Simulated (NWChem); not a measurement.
# Run report: C2H5GaS, energy and gradient calculation (part 1 of 2)

The run: energy and gradient calculation of C2H5GaS, SMILES C[CH]1[S][GaH]1. Method and program: HF/def2-SVP, RHF (NWChem 7.3.0).

The geometry comes from this level: PBE0-D4/def2-TZVP.

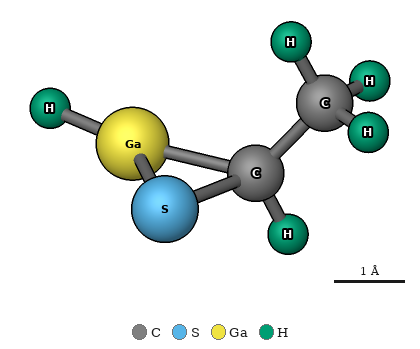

Fig. 1: The structure (ball-and-stick view, seen at a tilt). Sticks mark near contacts. Bond lengths as drawn: C–C 1.50 Å, C–Ga 1.94 Å, C–H 1.09 to 1.10 Å, C–S 1.89 Å, Ga–H 1.53 Å and Ga–S 2.17 Å.

Key numbers:

| quantity | value |
| --- | --- |
| outcome | converged |
| total energy | −2398.967894 hartree |
| basis functions | 103 |
| largest force | 0.394 eV/Å |
| HOMO | −8.83 eV |
| LUMO | 1.44 eV |
| dipole moment | 3.10 D |
| hardware | 1 thread of Intel Xeon @ 2.90GHz (Ice Lake), 16 GiB of memory available, shared host |
| wall time | 34 s |
| peak memory | 0.1 GiB |

Input file:
```
start mymol
title "C2H5GaS"
memory stack 880 mb heap 220 mb global 1100 mb
charge 0

geometry units angstrom noautosym nocenter noautoz
C        0.392700       0.607200      -1.013800
C        0.068000      -0.541600      -0.098000
S        1.167700      -0.693800       1.432800
Ga      -0.978100      -0.390800       1.528800
H       -0.352600       0.683600      -1.811500
H        0.420800       1.560600      -0.482200
H        1.373200       0.466400      -1.482300
H        0.020900      -1.497600      -0.614900
H       -2.112700      -0.193900       2.541100
end

basis spherical bse
C library def2-SVP
S library def2-SVP
Ga library def2-SVP
H library def2-SVP
end

scf
singlet
rhf
thresh 1e-08
maxiter 80
end

task scf gradient
```

Launch command:
```bash
nwchem mymol.nw > mymol.out
```

The program's output:
```
Northwest Computational Chemistry Package (NWChem) 7.3.0
             --------------------------------------------------------

           Job information
           ---------------

    nwchem branch   = 7.3.0
    use scalapack   = T
    input           = mymol.nw
    prefix          = mymol.
    data base       = ./mymol.db
    status          = startup
    nproc           =        1

           Memory information
           ------------------

    heap     =     28835836 doubles =      220.0 Mbytes
    stack    =    115343361 doubles =      880.0 Mbytes
    global   =    144179200 doubles =     1100.0 Mbytes (distinct from heap & stack)
    total    =    288358397 doubles =     2200.0 Mbytes
    verify   = yes
    hardfail = no

           Directory information
           ---------------------

  0 permanent = .
  0 scratch   = .

                                NWChem Input Module
                                -------------------

                                      C2H5GaS
                                      -------

 Scaling coordinates for geometry "geometry" by  1.889725989
 (inverse scale =  0.529177249)

                             Geometry "geometry" -> ""
                             -------------------------

 Output coordinates in angstroms (scale by  1.889725989 to convert to a.u.)

  No.       Tag          Charge          X              Y              Z
 ---- ---------------- ---------- -------------- -------------- --------------
    1 C                    6.0000     0.39270000     0.60720000    -1.01380000
    2 C                    6.0000     0.06800000    -0.54160000    -0.09800000
    3 S                   16.0000     1.16770000    -0.69380000     1.43280000
    4 Ga                  31.0000    -0.97810000    -0.39080000     1.52880000
    5 H                    1.0000    -0.35260000     0.68360000    -1.81150000
    6 H                    1.0000     0.42080000     1.56060000    -0.48220000
    7 H                    1.0000     1.37320000     0.46640000    -1.48230000
    8 H                    1.0000     0.02090000    -1.49760000    -0.61490000
    9 H                    1.0000    -2.11270000    -0.19390000     2.54110000

      Atomic Mass
      -----------

      C                 12.000000
      S                 31.972070
      Ga                68.925700
      H                  1.007825

 Effective nuclear repulsion energy (a.u.)     326.7382505863

            Nuclear Dipole moment (a.u.)
            ----------------------------
        X                 Y               Z
 ---------------- ---------------- ----------------
   -17.9979392878   -41.2015067564   116.7793969163

            XYZ format geometry
            -------------------
     9
 geometry
 C                     0.39270000     0.60720000    -1.01380000
 C                     0.06800000    -0.54160000    -0.09800000
 S                     1.16770000    -0.69380000     1.43280000
 Ga                   -0.97810000    -0.39080000     1.52880000
 H                    -0.35260000     0.68360000    -1.81150000
 H                     0.42080000     1.56060000    -0.48220000
 H                     1.37320000     0.46640000    -1.48230000
 H                     0.02090000    -1.49760000    -0.61490000
 H                    -2.11270000    -0.19390000     2.54110000

 ==============================================================================
                                internuclear distances
 ------------------------------------------------------------------------------
       center one      |      center two      | atomic units |  angstroms
 ------------------------------------------------------------------------------
    2 C                |   1 C                |     2.84331  |     1.50461
    3 S                |   2 C                |     3.57346  |     1.89099
    4 Ga               |   2 C                |     3.66604  |     1.93999
    4 Ga               |   3 S                |     4.09922  |     2.16921
    5 H                |   1 C                |     2.06805  |     1.09436
    6 H                |   1 C                |     2.06349  |     1.09195
    7 H                |   1 C                |     2.07069  |     1.09576
    8 H                |   2 C                |     2.05567  |     1.08781
    9 H                |   4 Ga               |     2.89741  |     1.53324
 ------------------------------------------------------------------------------
                         number of included internuclear distances:          9
 ==============================================================================

 ==============================================================================
                                 internuclear angles
 ------------------------------------------------------------------------------
        center 1       |       center 2       |       center 3       |  degrees
 ------------------------------------------------------------------------------
    2 C                |   1 C                |   5 H                |   110.49
    2 C                |   1 C                |   6 H                |   112.08
    2 C                |   1 C                |   7 H                |   110.81
    5 H                |   1 C                |   6 H                |   108.15
    5 H                |   1 C                |   7 H                |   107.86
    6 H                |   1 C                |   7 H                |   107.30
    1 C                |   2 C                |   3 S                |   115.38
    1 C                |   2 C                |   4 Ga               |   124.57
    1 C                |   2 C                |   8 H                |   113.02
    3 S                |   2 C                |   4 Ga               |    68.96
    3 S                |   2 C                |   8 H                |   109.82
    4 Ga               |   2 C                |   8 H                |   116.32
    3 S                |   2 C                |   4 Ga               |    68.96
    4 Ga               |   2 C                |   3 S                |    68.96
    2 C                |   4 Ga               |   9 H                |   164.29
    3 S                |   4 Ga               |   9 H                |   141.18
 ------------------------------------------------------------------------------
                            number of included internuclear angles:         16
 ==============================================================================

                      Basis "ao basis" -> "" (spherical)
                      -----
  [basis functions not shown]

 Summary of "ao basis" -> "" (spherical)
 ------------------------------------------------------------------------------
       Tag                 Description            Shells   Functions and Types
 ---------------- ------------------------------  ------  ---------------------
 C                          def2-SVP                 6       14   3s2p1d
 S                          def2-SVP                 8       18   4s3p1d
 Ga                         def2-SVP                12       32   5s4p3d
 H                          def2-SVP                 3        5   2s1p

                                 NWChem SCF Module
                                 -----------------

                                      C2H5GaS

  ao basis        = "ao basis"
  functions       =   103
  atoms           =     9
  closed shells   =    32
  open shells     =     0
  charge          =   0.00
  wavefunction    = RHF
  input vectors   = atomic
  output vectors  = ./mymol.movecs
  use symmetry    = F
  symmetry adapt  = F

 Summary of "ao basis" -> "ao basis" (spherical)
 ------------------------------------------------------------------------------
       Tag                 Description            Shells   Functions and Types
 ---------------- ------------------------------  ------  ---------------------
 C                          def2-SVP                 6       14   3s2p1d
 S                          def2-SVP                 8       18   4s3p1d
 Ga                         def2-SVP                12       32   5s4p3d
 H                          def2-SVP                 3        5   2s1p

 Forming initial guess at       0.0s

      Superposition of Atomic Density Guess
      -------------------------------------

 Sum of atomic energies:       -2398.06919561

      Non-variational initial energy
      ------------------------------

 Total energy =   -2400.036311
 1-e energy   =   -3988.287652
 2-e energy   =    1261.513090
 HOMO         =      -0.240244
 LUMO         =       0.007134

 Starting SCF solution at       0.6s

 ----------------------------------------------
         Quadratically convergent ROHF

 Convergence threshold     :          1.000E-08
 Maximum no. of iterations :           80
 Final Fock-matrix accuracy:          1.000E-10
 ----------------------------------------------

              iter       energy          gnorm     gmax       time
             ----- ------------------- --------- --------- --------
                 1    -2398.9077024469  7.43D-01  1.41D-01      1.8
                 2    -2398.9587082885  3.52D-01  6.44D-02      3.1
                 3    -2398.9677955494  2.73D-02  4.69D-03      6.1
                 4    -2398.9678940891  3.55D-04  8.67D-05     11.1
                 5    -2398.9678941079  6.03D-08  2.07D-08     20.5
                 6    -2398.9678941079  2.57D-10  5.03D-11     26.1

       Final RHF  results
       ------------------

         Total SCF energy =  -2398.967894107888
      One-electron energy =  -3990.921257184476
      Two-electron energy =   1265.215112490240
 Nuclear repulsion energy =    326.738250586347

        Time for solution =     25.5s

             Final eigenvalues
             -----------------

              1
    1 -378.8080
    2  -91.8813
    3  -48.1785
    4  -42.5202
    5  -42.5183
    6  -42.5159
    7  -11.2553
    8  -11.2274
    9   -8.9171
   10   -6.6046
   11   -6.6029
   12   -6.6016
   13   -6.4184
   14   -4.5162
   15   -4.5121
   16   -4.5092
   17   -1.2301
   18   -1.2255
   19   -1.2219
   20   -1.2213
   21   -1.2191
   22   -1.0361
   23   -0.9160
   24   -0.7570
   25   -0.6100
   26   -0.5833
   27   -0.5533
   28   -0.5322
   29   -0.4850
   30   -0.4020
   31   -0.3411
   32   -0.3243
   33    0.0531
   34    0.0974
   35    0.1299
   36    0.1941
   37    0.2036
   38    0.2341
   39    0.2372
   40    0.2717
   41    0.2760
   42    0.3098

                       ROHF Final Molecular Orbital Analysis
                       -------------------------------------

 Vector   17  Occ=2.000000D+00  E=-1.230126D+00
              MO Center= -9.5D-01, -3.9D-01,  1.5D+00, r^2= 2.9D-01
   Bfn.  Coefficient  Atom+Function         Bfn.  Coefficient  Atom+Function
  ----- ------------  ---------------      ----- ------------  ---------------
    68      0.765318  4 Ga d  2              73      0.264065  4 Ga d  2
    64     -0.218938  4 Ga d -2              67      0.178414  4 Ga d  1
    66      0.152777  4 Ga d  0

 Vector   18  Occ=2.000000D+00  E=-1.225513D+00
              MO Center= -9.8D-01, -3.9D-01,  1.5D+00, r^2= 2.3D-01
   Bfn.  Coefficient  Atom+Function         Bfn.  Coefficient  Atom+Function
  ----- ------------  ---------------      ----- ------------  ---------------
    64      0.762366  4 Ga d -2              65      0.290762  4 Ga d -1
    69      0.259060  4 Ga d -2              68      0.215316  4 Ga d  2

 Vector   19  Occ=2.000000D+00  E=-1.221879D+00
              MO Center= -9.7D-01, -3.9D-01,  1.5D+00, r^2= 2.6D-01
   Bfn.  Coefficient  Atom+Function         Bfn.  Coefficient  Atom+Function
  ----- ------------  ---------------      ----- ------------  ---------------
    67      0.779939  4 Ga d  1              72      0.267245  4 Ga d  1
    68     -0.186977  4 Ga d  2              66      0.159244  4 Ga d  0

 Vector   20  Occ=2.000000D+00  E=-1.221320D+00
              MO Center= -9.8D-01, -3.9D-01,  1.5D+00, r^2= 2.3D-01
   Bfn.  Coefficient  Atom+Function         Bfn.  Coefficient  Atom+Function
  ----- ------------  ---------------      ----- ------------  ---------------
    65      0.783568  4 Ga d -1              70      0.266119  4 Ga d -1
    64     -0.250853  4 Ga d -2

 Vector   21  Occ=2.000000D+00  E=-1.219123D+00
              MO Center= -9.7D-01, -3.9D-01,  1.5D+00, r^2= 2.4D-01
   Bfn.  Coefficient  Atom+Function         Bfn.  Coefficient  Atom+Function
  ----- ------------  ---------------      ----- ------------  ---------------
    66      0.811194  4 Ga d  0              71      0.275538  4 Ga d  0
    67     -0.198078  4 Ga d  1

 Vector   22  Occ=2.000000D+00  E=-1.036097D+00
              MO Center=  3.4D-01, -1.6D-01, -8.7D-02, r^2= 1.9D+00
   Bfn.  Coefficient  Atom+Function         Bfn.  Coefficient  Atom+Function
  ----- ------------  ---------------      ----- ------------  ---------------
    16      0.340328  2 C  s                  2      0.302274  1 C  s
    31      0.269883  3 S  s                 30     -0.202140  3 S  s
    15     -0.176587  2 C  s                 17      0.161462  2 C  s
     1     -0.155146  1 C  s

 Vector   23  Occ=2.000000D+00  E=-9.159673D-01
              MO Center=  5.7D-01, -5.5D-02,  1.4D-01, r^2= 3.0D+00
   Bfn.  Coefficient  Atom+Function         Bfn.  Coefficient  Atom+Function
  ----- ------------  ---------------      ----- ------------  ---------------
    31      0.435806  3 S  s                  2     -0.334291  1 C  s
    30     -0.322108  3 S  s                 32      0.261558  3 S  s
     1      0.171500  1 C  s
```
